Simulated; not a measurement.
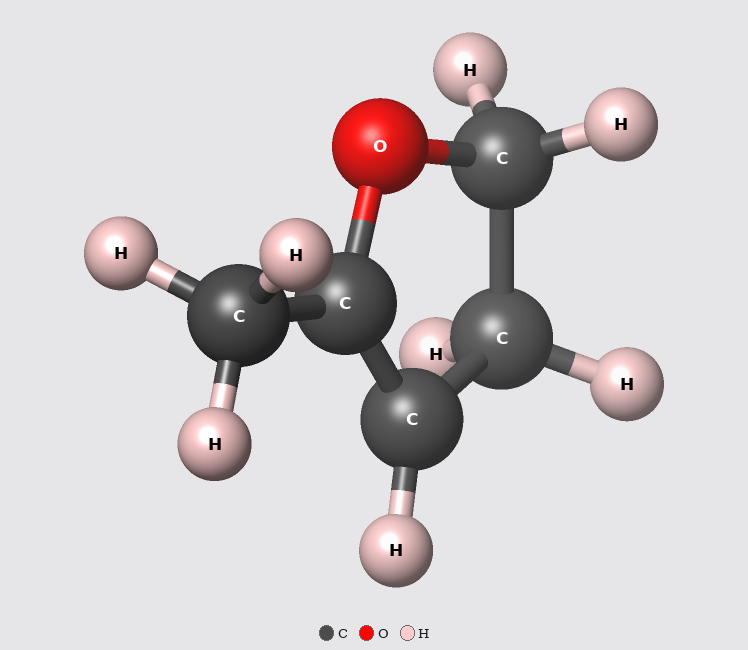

The structure as it stands in the input.

Input file:

```yaml
crystal:
  periodic: [false, false, false]
  atoms:
    - {symbol: C, position_ang: [-0.863769, 0.398644, 1.948189]}
    - {symbol: C, position_ang: [-0.271786, 0.102250, 0.626349]}
    - {symbol: C, position_ang: [0.675493, -0.758595, 0.262091]}
    - {symbol: C, position_ang: [0.831439, -0.711902, -1.230457]}
    - {symbol: C, position_ang: [0.008642, 0.538516, -1.562052]}
    - {symbol: O, position_ang: [-0.800296, 0.815983, -0.408985]}
    - {symbol: H, position_ang: [-0.405274, -0.217256, 2.720729]}
    - {symbol: H, position_ang: [-1.940040, 0.205586, 1.933542]}
    - {symbol: H, position_ang: [-0.726358, 1.452816, 2.203130]}
    - {symbol: H, position_ang: [1.194536, -1.431800, 0.926903]}
    - {symbol: H, position_ang: [1.867525, -0.607994, -1.562181]}
    - {symbol: H, position_ang: [0.428925, -1.614001, -1.707400]}
    - {symbol: H, position_ang: [0.655975, 1.405556, -1.730768]}
    - {symbol: H, position_ang: [-0.655022, 0.422187, -2.419070]}
basis:
  gaussian: {orbitals: "6-31G*"}
hamiltonian: {xc: {name: revPBE}, dispersion: d4}
md: {timestep: 1 fs, n_steps: 50, ensemble: nvt_langevin, temperature: 300, initial_velocities: maxwell_boltzmann, friction: 0.01, seed: 574}
```

Command:

```sh
dft run in.yaml --threads 4 --pin off --events-out ev --progress --plain --max-ram 10444MiB
```

What the program printed (its end):

```
mean field -7359.19618253 eV, -270.4454714658 hartree, gradient 1.9e-5 eV, S^2 0.000000; 1 other end points of the search recorded, 0 dependent functions left out
the calculation of the forces begins
reference -7359.19621111 eV, -270.4454725158 hartree; 23, 23 occupied and 83, 83 virtual orbitals, 1314 factors
md step    50: t =    50.00 fs  T =   278.7 K  F+E_penalty+E_count = -7360.17193840 eV  E_kin = 0.504340 eV  (53 SCF iters, 3 dispersion substeps)
Total energy: -7360.17196697 eV, -270.4813308826 hartree
Atom 0 at    -0.787863     0.130091     1.977848 Å, force    -0.385363     1.505012    -1.288143 eV/Å
Atom 1 at    -0.259415    -0.057826     0.578969 Å, force     0.434630    -0.063949    -0.940388 eV/Å
Atom 2 at     0.747873    -0.841968     0.065457 Å, force    -2.426447     1.685729     0.025706 eV/Å
Atom 3 at     0.965596    -0.507249    -1.377801 Å, force     0.570401     0.810614    -0.283268 eV/Å
Atom 4 at    -0.023574     0.731746    -1.585575 Å, force     0.783833     0.402624    -0.103489 eV/Å
Atom 5 at    -0.840397     0.843303    -0.336934 Å, force     0.450338    -0.975645    -0.668423 eV/Å
Atom 6 at    -0.525034    -0.735356     2.555685 Å, force    -0.157190    -0.665647     0.755761 eV/Å
Atom 7 at    -1.905912     0.369008     1.907689 Å, force     1.191514    -0.481415     0.426819 eV/Å
Atom 8 at    -0.251564     1.034062     2.379732 Å, force    -0.518133    -0.451146     0.104764 eV/Å
Atom 9 at     1.264333    -1.562547     0.627412 Å, force     0.849223    -1.105833     0.739818 eV/Å
Atom 10 at     2.063928    -0.253313    -1.487049 Å, force    -0.765755     0.297351    -0.324754 eV/Å
Atom 11 at     0.804333    -1.315514    -2.108590 Å, force    -0.310045    -0.266420     0.039821 eV/Å
Atom 12 at     0.541438     1.681233    -1.577690 Å, force     0.276535    -0.066946    -0.071242 eV/Å
Atom 13 at    -0.585957     0.784836    -2.590742 Å, force     0.006459    -0.624328     1.587018 eV/Å
Dipole moment:     0.172806    -0.053289    -0.024042 e Å
```

Self-consistency was reached.

Cost: the calculation behind this (14 atoms in its input) took 63 s (wall time) on 4 threads of Arm Neoverse V1. The host was shared, so the time is rough. The program was a development build.
